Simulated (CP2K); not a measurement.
**SiSbH4Cl (SMILES [SiH3][SbH][Cl]) at GFN1-xTB**

Aim: the vertical singlet–triplet gap of SiSbH4Cl at GFN1-xTB, from 2 runs. 

The results are computed with CP2K 2026.2.

1 further run of the same task is left out (it didn't finish).

### Step 1. The structure to begin with

SiSbH4Cl has 7 atoms, charge 0, and is taken as a singlet. SMILES: `[SiH3][SbH][Cl]`. Geometry: a GFN2-xTB relaxation, a rough one for these elements and not checked as a minimum.

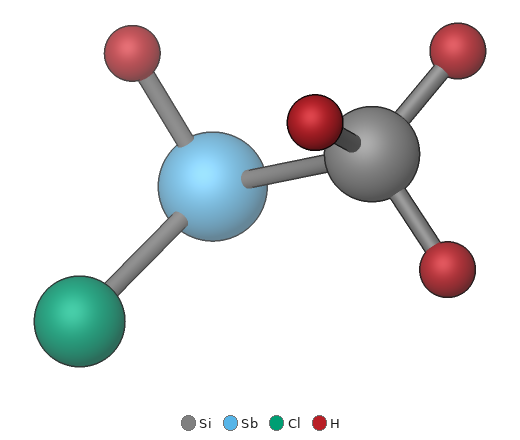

Viewed from a chosen angle; silicon grey, antimony blue, chlorine teal, hydrogen red.

### Step 2. Energy and gradient at GFN1-xTB

The input, molecule.pdb:

```
HETATM    1 Si   MOL A   1      -0.873   0.438  -0.100  1.00  0.00          SI
HETATM    2 Sb   MOL A   1       0.754  -1.476   0.435  1.00  0.00          SB
HETATM    3 Cl   MOL A   1       2.254  -0.894  -1.298  1.00  0.00          CL
HETATM    4 H    MOL A   1      -1.611   0.103  -1.315  1.00  0.00           H
HETATM    5 H    MOL A   1      -0.248   1.745  -0.277  1.00  0.00           H
HETATM    6 H    MOL A   1      -1.834   0.533   0.999  1.00  0.00           H
HETATM    7 H    MOL A   1       1.557  -0.449   1.556  1.00  0.00           H
END
```

The input, qs.inp:

```
&GLOBAL
  PROJECT qs
  RUN_TYPE ENERGY_FORCE
  PRINT_LEVEL MEDIUM
&END GLOBAL
&FORCE_EVAL
  METHOD Quickstep
  &DFT
    # Quickstep
    &QS
      METHOD XTB
      EPS_DEFAULT 1.0E-10
      &XTB
        GFN_TYPE 1
        CHECK_ATOMIC_CHARGES F
      &END XTB
    &END QS
    # no periodic images
    &POISSON
      PERIODIC NONE
      POISSON_SOLVER ANALYTIC
    &END POISSON
    &SCF
      SCF_GUESS ATOMIC
      EPS_SCF 1.0E-06
      MAX_SCF 80
      ADDED_MOS 8
      &DIAGONALIZATION
        ALGORITHM STANDARD
      &END DIAGONALIZATION
      &MIXING
        METHOD DIRECT_P_MIXING
        ALPHA 0.4
      &END MIXING
    &END SCF
    # extra output
    &PRINT
      &MOMENTS
        PERIODIC F
        REFERENCE COM
        MAX_MOMENT 1
      &END MOMENTS
      &MO ON
        ENERGIES T
        OCCUPATION_NUMBERS T
        NDIGITS 6
        &EACH
          QS_SCF 0
        &END EACH
        ADD_LAST NUMERIC
      &END MO
      &HIRSHFELD OFF
      &END HIRSHFELD
    &END PRINT
  &END DFT
  &SUBSYS
    # vacuum box
    &CELL
      ABC 12.1 11.2 10.9
      PERIODIC NONE
    &END CELL
    &TOPOLOGY
      COORD_FILE_NAME molecule.pdb
      COORD_FILE_FORMAT PDB
      CONN_FILE_FORMAT OFF
      &CENTER_COORDINATES
      &END CENTER_COORDINATES
    &END TOPOLOGY
  &END SUBSYS
  &PRINT
    &FORCES ON
    &END FORCES
  &END PRINT
&END FORCE_EVAL
```

The run is started by

```console
$ OMP_NUM_THREADS=1 cp2k.psmp -i qs.inp > qs.out 2>&1
```

The log of the run:

```text
CP2K| version string:                                       CP2K version 2026.2
[...]
 GLOBAL| Method name                                                        CP2K
[...]
 GLOBAL| Run type                                                   ENERGY_FORCE
[...]
                             - Atoms:                                          7
[...]
                             - Spherical basis functions:                     35
[...]
 Number of electrons:                                                         20
[...]
     1 P_Mix/Diag. 0.40E+00    0.0     0.83093989       -10.7187710716 -1.07E+01
[...]
    17 DIIS/Diag.  0.74E-07    0.0     0.00000008       -10.8230344507 -5.98E-11
  *** SCF run converged in    17 steps ***
[...]
 TB_DIPOLE| Moment [Debye]         -1.09505915      -1.09139977       1.27305170
 TB_DIPOLE| Derivative [a.u.]       0.00000000       0.00000000       0.00000000
[...]
 ENERGY| Total FORCE_EVAL ( QS ) energy [hartree]            -10.823034450686352
 FORCES| Atomic forces [hartree/bohr]
 FORCES|   Atom     x               y               z               |f|
 FORCES|      1  9.22157103E-03 -1.03141306E-02  4.75949481E-03   1.46311809E-02
 FORCES|      2  5.66043789E-03  3.21734485E-03  2.51208651E-03   6.97871360E-03
 FORCES|      3 -1.68447379E-03 -2.57254189E-04 -8.29605158E-04   1.89522463E-03
 FORCES|      4 -2.21713425E-03  5.28365848E-03  9.00285122E-04   5.80027970E-03
 FORCES|      5 -4.58059301E-03  3.61191908E-04 -1.16321768E-03   4.73976448E-03
 FORCES|      6 -2.46055236E-03  4.56620738E-03 -4.19842845E-03   6.67318284E-03
 FORCES|      7 -3.93925550E-03 -2.85701778E-03 -1.98061515E-03   5.25386723E-03
 FORCES| Sum     1.82145965E-17  7.37257477E-18 -6.93889390E-18
 FORCES| Total atomic force                                       2.08392570E-17
[...]
```

It took 0.52 s on 1 thread of Arm Neoverse N1, shared host; peak memory 0.15 GiB.

### Step 3. The triplet at the same level

molecule.pdb is that of step 2.

The input, run.inp:

```
&GLOBAL
  PROJECT_NAME run
  RUN_TYPE ENERGY_FORCE
  PRINT_LEVEL MEDIUM
&END GLOBAL

&FORCE_EVAL
  METHOD Quickstep
  &DFT
    CHARGE 0
    MULTIPLICITY 3
    UKS T
    # Quickstep
    &QS
      METHOD XTB
      EPS_DEFAULT 1.0E-10
      &XTB
        GFN_TYPE 1
        CHECK_ATOMIC_CHARGES F
      &END XTB
    &END QS
    # cluster boundary conditions
    &POISSON
      PERIODIC NONE
      POISSON_SOLVER ANALYTIC
    &END POISSON
    &SCF
      SCF_GUESS ATOMIC
      EPS_SCF 1.0E-06
      MAX_SCF 50
      &OT ON
        MINIMIZER CG
        PRECONDITIONER FULL_ALL
      &END OT
      &OUTER_SCF
        EPS_SCF 1.0E-06
        MAX_SCF 5
      &END OUTER_SCF
    &END SCF
    &PRINT
      &MOMENTS
        PERIODIC F
        REFERENCE COM
        MAX_MOMENT 1
      &END MOMENTS
      &MO_CUBES
        NLUMO 3
        NHOMO -1
        WRITE_CUBE F
      &END MO_CUBES
      &HIRSHFELD OFF
      &END HIRSHFELD
    &END PRINT
  &END DFT
  &SUBSYS
    # vacuum box
    &CELL
      ABC [angstrom] 12.1 11.2 10.9
      PERIODIC NONE
    &END CELL
    &TOPOLOGY
      COORD_FILE_NAME molecule.pdb
      COORD_FILE_FORMAT PDB
      CONN_FILE_FORMAT OFF
      &CENTER_COORDINATES
      &END CENTER_COORDINATES
    &END TOPOLOGY
  &END SUBSYS
  &PRINT
    &FORCES ON
    &END FORCES
  &END PRINT
&END FORCE_EVAL
```

The run is started by

```console
$ OMP_NUM_THREADS=1 cp2k.psmp run.inp > run.out
```

The log of the run:

```text
CP2K| version string:                                       CP2K version 2026.2
[...]
 GLOBAL| Method name                                                        CP2K
[...]
 GLOBAL| Run type                                                   ENERGY_FORCE
[...]
                             - Atoms:                                          7
[...]
                             - Spherical basis functions:                     35
[...]
 Number of electrons:                                                         11
[...]
     1 OT CG       0.15E+00    0.0     0.04836341       -10.5827950542 -1.06E+01
[...]
    21 OT CG       0.28E+00    0.0     0.00000084       -10.6794968734 -1.34E-10
  *** SCF run converged in    21 steps ***
[...]
 TB_DIPOLE| Moment [Debye]         -2.57243863      -0.37636742       1.63227876
 TB_DIPOLE| Derivative [a.u.]       0.00000000       0.00000000       0.00000000
[...]
 ENERGY| Total FORCE_EVAL ( QS ) energy [hartree]            -10.679496873390441
 FORCES| Atomic forces [hartree/bohr]
 FORCES|   Atom     x               y               z               |f|
 FORCES|      1  2.67303404E-03 -1.30169923E-02  3.78275371E-03   1.38165272E-02
 FORCES|      2 -5.14250469E-02 -4.23315555E-03  4.57511578E-02   6.89610288E-02
 FORCES|      3  5.05621360E-02  1.52213018E-02 -4.86948787E-02   7.18290250E-02
 FORCES|      4 -6.66485972E-05 -3.63760652E-04  2.54107994E-03   2.56784951E-03
 FORCES|      5 -9.57369759E-04  4.16230750E-04  4.80742429E-04   1.14931205E-03
 FORCES|      6 -1.15703333E-03  4.90410037E-03 -8.72634470E-05   5.03949814E-03
 FORCES|      7  3.70928554E-04 -2.92772442E-03 -3.77359173E-03   4.79052740E-03
 FORCES| Sum    -1.26526394E-16 -1.50920942E-16 -2.94902991E-17
 FORCES| Total atomic force                                       1.99137482E-16
[...]
```

Wall time 1.1 s (1 thread of Arm Neoverse N1, shared host); peak memory 0.15 GiB.

### Step 4. What came out

At GFN1-xTB:

| quantity | value |
| --- | --- |
| singlet: total energy | -10.82303 Eh |
| singlet: dipole moment (from atomic charges alone) | 2.00 D |
| singlet: HOMO energy | -11.04 eV |
| singlet: LUMO energy | -7.19 eV |
| singlet: HOMO–LUMO gap | 3.85 eV |
| singlet: dispersion energy | -7.09 kJ/mol |
| singlet: largest force on an atom | 0.752 eV/Å |
| triplet: total energy | -10.67950 Eh |
| triplet: dipole moment (from atomic charges alone) | 3.07 D |
| triplet: HOMO energy (highest over α and β) | -6.92 eV |
| triplet: dispersion energy | -7.09 kJ/mol |
| triplet: largest force on an atom | 3.694 eV/Å |
| vertical energy of the triplet above the singlet | 3.906 eV |

**Reading.** The method runs without spin polarisation, so open shells lack the exchange term that lowers high spin: such gaps come out too high and can have the wrong sign. The largest force (singlet) is 0.75 eV/Å: the shape isn't a stationary point for this species at this level. At this shape the triplet lies 3.91 eV (90 kcal/mol) above the singlet. The dipole (singlet) comes from point charges on the atoms alone, without atomic dipoles, so it is partial. The dipole (triplet) comes from point charges on the atoms alone, without atomic dipoles, so it is partial.
